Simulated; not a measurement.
## Electronic structure of C3H5NSi in real space

Input file:

```
crystal:
  periodic: [false, false, false]
  atoms:
    - {symbol: Si, position_ang: [-0.758319, -1.481813, -0.439154]}
    - {symbol: C, position_ang: [0.307524, -0.068903, -0.049011]}
    - {symbol: C, position_ang: [1.475034, 0.550754, -0.099657]}
    - {symbol: N, position_ang: [1.933128, 1.652676, 0.222973]}
    - {symbol: C, position_ang: [0.275919, 1.377657, 0.520970]}
    - {symbol: H, position_ang: [-1.422873, -2.009953, 0.781707]}
    - {symbol: H, position_ang: [0.114010, -2.526020, -1.029890]}
    - {symbol: H, position_ang: [-1.829534, -1.117048, -1.405203]}
    - {symbol: H, position_ang: [0.203861, 1.453402, 1.599965]}
    - {symbol: H, position_ang: [-0.215551, 2.118146, -0.099800]}
basis:
  gaussian: {orbitals: def2-TZVPP}
hamiltonian: {xc: pbe0, dispersion: d4}
output: {orbitals: {seedname: orbitals}}
```

Run with:

```sh
dft run in.yaml --threads 2 --pin off --events-out ev --progress --plain --max-ram 4352MiB
```

Geometry: PBE0-D4/def2-TZVP.

The calculation used an electronic-structure code, RKS PBE0-D4/def2-TZVPP.

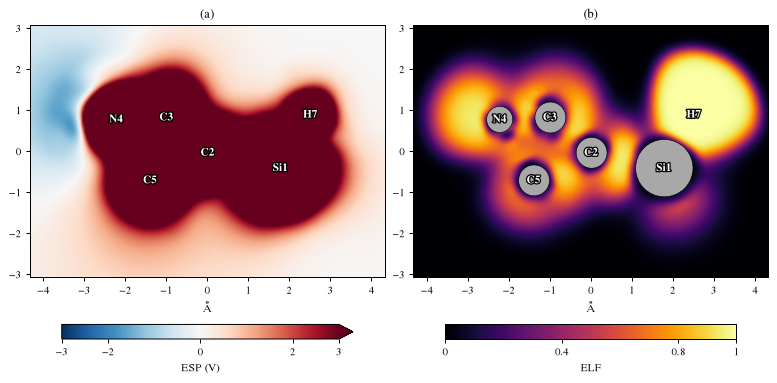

Figure 1. (a) molecular electrostatic potential; (b) electron localisation function on the plane of atoms N4, C3 and C5. Grey discs cover the atomic cores in the ELF map.

Q: Interpret the plot.

A:
- The plane passes through Si, C, N and H nuclei.
- C–N (1.24 Å): the ELF peaks at about 0.85 between the atoms (a short, multiple covalent bond).
- C–C (1.32 Å): the ELF peaks at about 0.85 between the atoms: a short, multiple covalent bond.
- C–Si (1.81 Å): the ELF peaks at about 0.95 between the atoms (a covalent bond).
- Si–H (1.48 Å): the ELF climbs to about 1 towards the hydrogen, as it does in any bond to H.
- The ELF also peaks beside N4, away from the bonds: lone-pair regions.
- In this plane, outside the dense part of the molecule, the potential is most negative (−1.7 V) near N4.

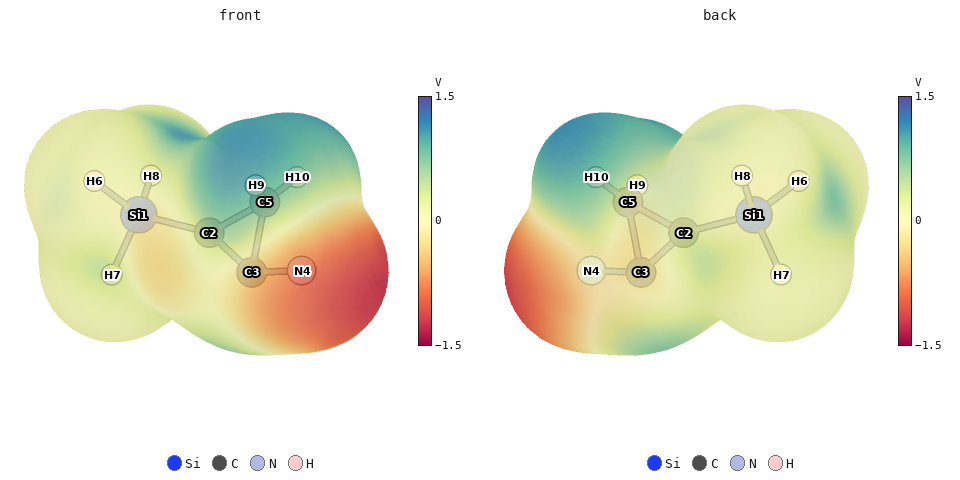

Figure 2. The electrostatic potential painted on the density surface at 0.001 e/bohr³, seen from the front and from behind; the colour scale runs from red (negative) to blue (positive).

Q: Describe the electrostatic potential map.

A: The most negative region (about −1.2 V) lies over N4, the most positive (about +1.1 V) over Si1, H9 and H10. N4 is a likely acceptor of a hydrogen bond.

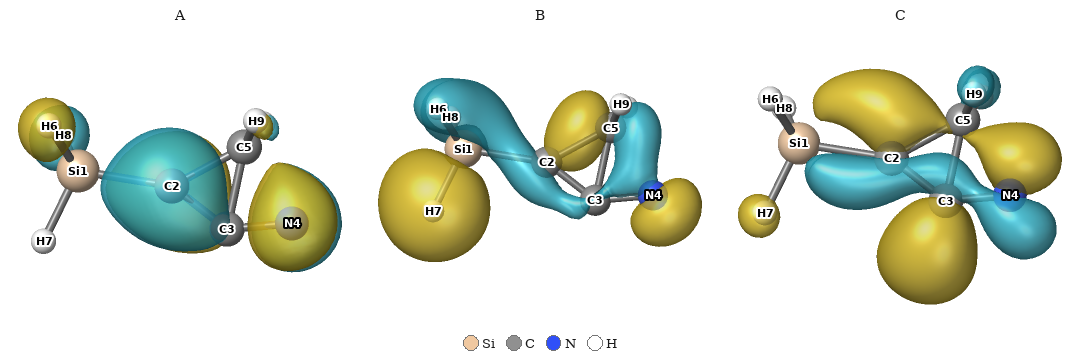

Figure 3. Three frontier orbitals at ±0.1 Å⁻³ᐟ² (yellow and cyan are the two phases), in no order.

Q: Order the three orbitals by energy and name them.

A: B is the HOMO−1 (−9.69 eV). It lies mainly on Si1 (about 30 %), H7 (about 30 %), N4 (about 10 %), C5 (about 10 %) and C2 (about 10 %). A is the HOMO (−6.42 eV). It lies mainly on C2 (about 40 %), N4 (about 30 %) and C3 (about 10 %). C is the LUMO (−0.98 eV). It lies mainly on C3 (about 40 %), N4 (about 25 %), C2 (about 15 %), Si1 (about 5 %) and C5 (about 5 %).

Q: What is the HOMO–LUMO gap?

A: 5.44 eV between the orbital energies.

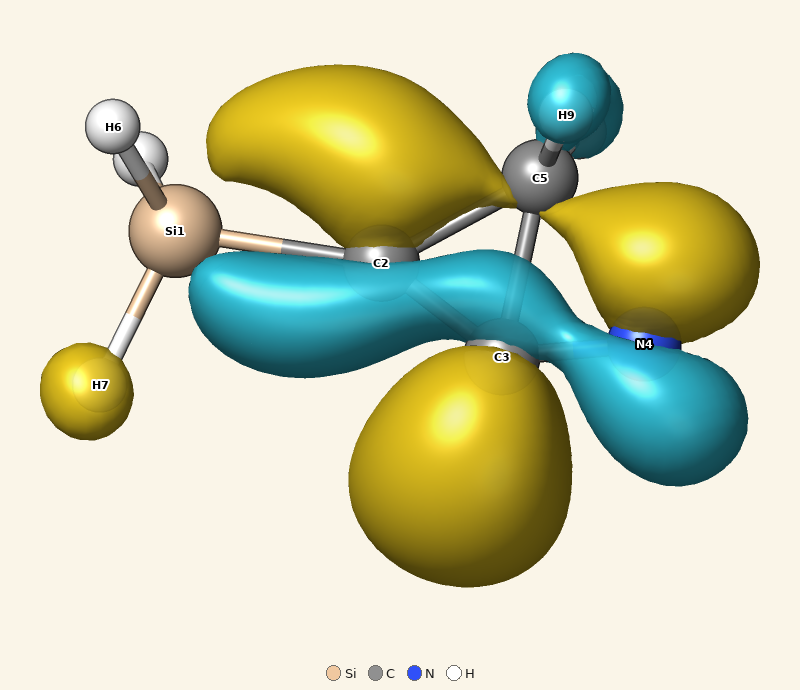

Figure 4. The LUMO at ±0.1 Å⁻³ᐟ² (yellow and cyan are the two phases), seen at a tilt.

Q: Describe this orbital and give its energy.

A: By Hirshfeld shares it lies mainly on C3 (about 40 %), N4 (about 25 %), C2 (about 15 %), Si1 (about 5 %) and C5 (about 5 %). Its energy is −0.98 eV.

A run of the PBE0-D4/def2-TZVPP single point behind this (10 atoms in its input) took 3.4 s on 2 threads of AMD EPYC 7B13. The host was shared, and the program was a development build.
